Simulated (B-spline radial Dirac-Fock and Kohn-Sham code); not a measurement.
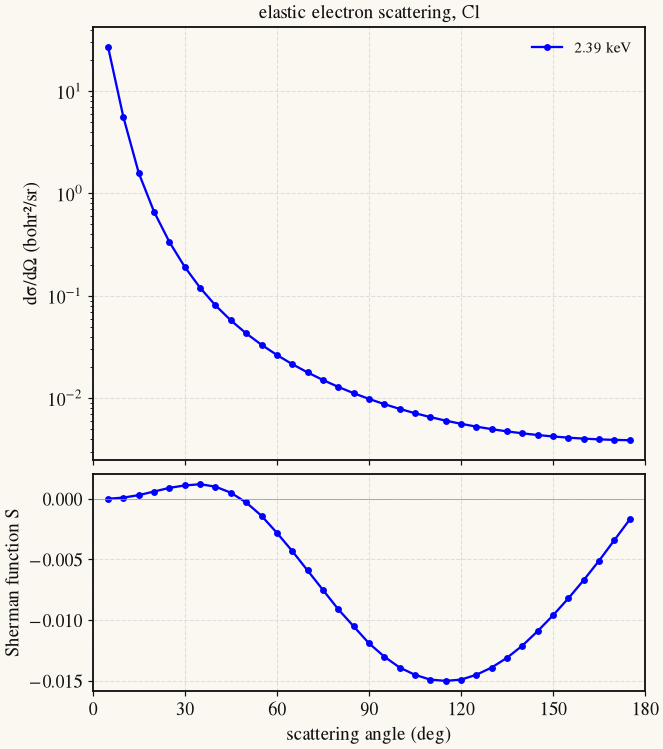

**Figure.** Differential cross section for elastic electron scattering and the Sherman function against angle at 2.39 keV, computed at the marked angles. System: neutral chlorine. Level of theory: Dirac partial waves in the static Dirac–Fock field with Furness–McCarthy exchange, no polarisation or absorption; calculated with a B-spline radial atomic code.

Summarise the result.

At 2.39 keV the cross section is 27.0 bohr²/sr at 5°, 0.0098 at 90° and 0.0039 at 175°, without a marked minimum on this grid; among the marked angles the Sherman function is largest in size at 115° (−0.015); the integral is 2.81 bohr².
